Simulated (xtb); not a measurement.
**C2H6GeSi (SMILES C#[C][GeH2][SiH3]) at GFN2-xTB**

What is the solvation energy at fixed shape (ALPB, benzaldehyde) of C2H6GeSi at GFN2-xTB? 

Program for the calculation: xtb 6.7.1 later snapshot.

1 further run of the same task is left out (set aside as unsound or not needed).

### Step 1. The structure to begin with

C2H6GeSi: 10 atoms, total charge 0, spin state singlet. As SMILES, `C#[C][GeH2][SiH3]`. Geometry: a GFN2-xTB relaxation, a rough one for these elements and not checked as a minimum.

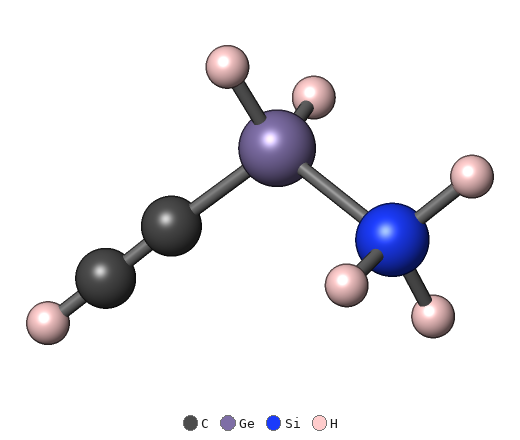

The structure, seen from a chosen angle (carbon dark grey, germanium purple, silicon blue, hydrogen pink).

### Step 2. Energy and one-electron properties at GFN2-xTB

start.xyz

```xyz
10
C2H6GeSi
C     -1.57476000     1.04684000    -2.04751000
C     -0.63562000     0.85451000    -1.31999000
Ge     0.79216000     0.50838000    -0.11284000
Si     0.26316000    -1.16151000     1.43620000
H     -2.38154000     1.21892000    -2.70261000
H      1.11521000     1.86881000     0.45864000
H      1.96840000     0.22918000    -1.02018000
H     -0.04422000    -2.41122000     0.74063000
H     -0.89749000    -0.76384000     2.23237000
H      1.39470000    -1.39006000     2.33529000
```

Started as:

```sh
$ xtb start.xyz --gfn 2 --esp | tee start.out
```

The program printed:

```text
* xtb version 6.7.1
[...]
          :  # basis functions                  34          :
[...]
          :  # electrons                        22          :
[...]
          :  Hamiltonian                  GFN2-xTB          :
[...]
          :  net charge                          0          :
          :  unpaired electrons                  0          :
[...]
   *** convergence criteria satisfied after 13 iterations ***
[...]
         ::                     SUMMARY                     ::
         :::::::::::::::::::::::::::::::::::::::::::::::::::::
         :: total energy             -10.911851722743 Eh    ::
         :: gradient norm              0.000933976400 Eh/a0 ::
         :: HOMO-LUMO gap              4.901115399524 eV    ::
         ::.................................................::
         :: SCC energy               -11.098841856943 Eh    ::
         :: -> isotropic ES            0.011672490855 Eh    ::
         :: -> anisotropic ES          0.002191077194 Eh    ::
         :: -> anisotropic XC          0.011352973656 Eh    ::
         :: -> dispersion             -0.006157272697 Eh    ::
         :: repulsion energy           0.186990134201 Eh    ::
         :: add. restraining           0.000000000000 Eh    ::
         :: total charge               0.000000000000 e     ::
         :::::::::::::::::::::::::::::::::::::::::::::::::::::
[...]
        11        2.0000           -0.3863340             -10.5127 (HOMO)
        12                         -0.2062213              -5.6116 (LUMO)
[...]
     #   Z          covCN         q      C6AA      α(0)
     1   6          1.911    -0.088    33.512     9.349
     2   6          1.877    -0.079    33.303     9.321
     3  32          3.704     0.056   170.822    23.467
     4  14          3.691     0.436    98.814    19.041
     5   1          0.928     0.071     2.075     2.253
     6   1          0.935    -0.049     4.069     3.154
     7   1          0.935    -0.049     4.067     3.153
     8   1          0.918    -0.098     5.491     3.665
     9   1          0.919    -0.098     5.482     3.662
    10   1          0.918    -0.102     5.621     3.708
[...]
molecular dipole:
                 x           y           z       tot (Debye)
 q only:       -0.043      -0.383       0.401
   full:       -0.116      -0.381       0.362       1.367
molecular quadrupole (traceless):
[...]
          | TOTAL ENERGY              -10.911851722743 Eh   |
          | GRADIENT NORM               0.000933976400 Eh/α |
          | HOMO-LUMO GAP               4.901115399524 eV   |
           -------------------------------------------------
[...]
```

Standard error:

```text
normal termination of xtb
```

Wall time 0.49 s (1 thread of Arm Neoverse V2, shared host).

Atomic charges (e):

```csv
atom,Mulliken
C1,-0.088
C2,-0.079
Ge3,+0.056
Si4,+0.436
H5,+0.071
H6,-0.049
H7,-0.049
H8,-0.098
H9,-0.098
H10,-0.102
```

### Step 3. The charge distribution at GFN2-xTB (ALPB benzaldehyde)

start.xyz

```xyz
10
C2H6GeSi
C     -1.574760     1.046840    -2.047510
C     -0.635620     0.854510    -1.319990
Ge     0.792160     0.508380    -0.112840
Si     0.263160    -1.161510     1.436200
H     -2.381540     1.218920    -2.702610
H      1.115210     1.868810     0.458640
H      1.968400     0.229180    -1.020180
H     -0.044220    -2.411220     0.740630
H     -0.897490    -0.763840     2.232370
H      1.394700    -1.390060     2.335290
```

Started as:

```sh
$ xtb start.xyz --esp --gfn 2 --alpb benzaldehyde --parallel 1 | tee xtb.out
```

The program printed:

```text
* xtb version 6.7.1
[...]
      * Solvation model:               ALPB
        Solvent                        benzaldehyde
[...]
        Solvent mass                       1.0612E+02 g/mol
[...]
          :  # basis functions                  34          :
[...]
          :  # electrons                        22          :
[...]
          :  Hamiltonian                  GFN2-xTB          :
[...]
          :  net charge                          0          :
          :  unpaired electrons                  0          :
[...]
   *** convergence criteria satisfied after 13 iterations ***
[...]
         ::                     SUMMARY                     ::
         :::::::::::::::::::::::::::::::::::::::::::::::::::::
         :: total energy             -10.917340840837 Eh    ::
         :: w/o Gsasa/hb/shift       -10.912081797210 Eh    ::
         :: gradient norm              0.002139935402 Eh/a0 ::
         :: HOMO-LUMO gap              4.916217103236 eV    ::
         ::.................................................::
         :: SCC energy               -11.104330975038 Eh    ::
         :: -> isotropic ES            0.012435282228 Eh    ::
         :: -> anisotropic ES          0.002164469155 Eh    ::
         :: -> anisotropic XC          0.011194454194 Eh    ::
         :: -> dispersion             -0.006145918986 Eh    ::
         :: -> Gsolv                  -0.005589636149 Eh    ::
         ::    -> Gelec               -0.000330592522 Eh    ::
         ::    -> Gsasa               -0.007278182341 Eh    ::
         ::    -> Ghb                 -0.000241683454 Eh    ::
         ::    -> Gshift               0.002260822168 Eh    ::
[...]
        11        2.0000           -0.3893582             -10.5950 (HOMO)
        12                         -0.2086905              -5.6788 (LUMO)
[...]
     #   Z          covCN         q      C6AA      α(0)
     1   6          1.911    -0.092    33.637     9.366
     2   6          1.877    -0.085    33.463     9.343
     3  32          3.704     0.057   170.801    23.465
     4  14          3.691     0.436    98.818    19.042
     5   1          0.928     0.075     2.030     2.228
     6   1          0.935    -0.057     4.262     3.228
     7   1          0.935    -0.057     4.260     3.227
     8   1          0.918    -0.092     5.277     3.593
     9   1          0.919    -0.091     5.267     3.589
    10   1          0.918    -0.094     5.356     3.619
[...]
molecular dipole:
                 x           y           z       tot (Debye)
 q only:       -0.077      -0.478       0.488
   full:       -0.130      -0.417       0.393       1.493
molecular quadrupole (traceless):
[...]
          | TOTAL ENERGY              -10.917340840837 Eh   |
          | GRADIENT NORM               0.002139935402 Eh/α |
          | HOMO-LUMO GAP               4.916217103236 eV   |
           -------------------------------------------------
[...]
```

Standard error:

```text
normal termination of xtb
```

Run time: 0.49 s. Hardware: 1 thread of Arm Neoverse V2, shared host.

Atomic charges (e):

```csv
atom,Mulliken
C1,-0.092
C2,-0.085
Ge3,+0.057
Si4,+0.436
H5,+0.075
H6,-0.057
H7,-0.057
H8,-0.092
H9,-0.091
H10,-0.094
```

### Step 4. Summary of results

At GFN2-xTB:

```
                                          quantity          value
                           gas phase: total energy   -10.91185 Eh
                          gas phase: dipole moment         1.37 D
                            gas phase: HOMO energy      -10.51 eV
                            gas phase: LUMO energy       -5.61 eV
                          gas phase: HOMO–LUMO gap        4.90 eV
                      gas phase: dispersion energy  -16.17 kJ/mol
         gas phase: mean polarisability (D4 model)     80.8 bohr³
                  ALPB, benzaldehyde: total energy   -10.91734 Eh
                 ALPB, benzaldehyde: dipole moment         1.49 D
                   ALPB, benzaldehyde: HOMO energy      -10.60 eV
                   ALPB, benzaldehyde: LUMO energy       -5.68 eV
                 ALPB, benzaldehyde: HOMO–LUMO gap        4.92 eV
             ALPB, benzaldehyde: dispersion energy  -16.14 kJ/mol
    ALPB, benzaldehyde: solvent term in the energy   -14.7 kJ/mol
ALPB, benzaldehyde: mean polarisability (D4 model)     80.7 bohr³
  energy change from gas to solvent at fixed shape      -0.149 eV
```

The solvent model (ALPB, benzaldehyde) lowers the energy by 0.15 eV (−14.4 kJ/mol) at the same shape. Mulliken charges (gas phase) run from -0.10 on H10 to +0.44 on Si4. Mulliken charges (ALPB, benzaldehyde) run from -0.09 on H10 to +0.44 on Si4.
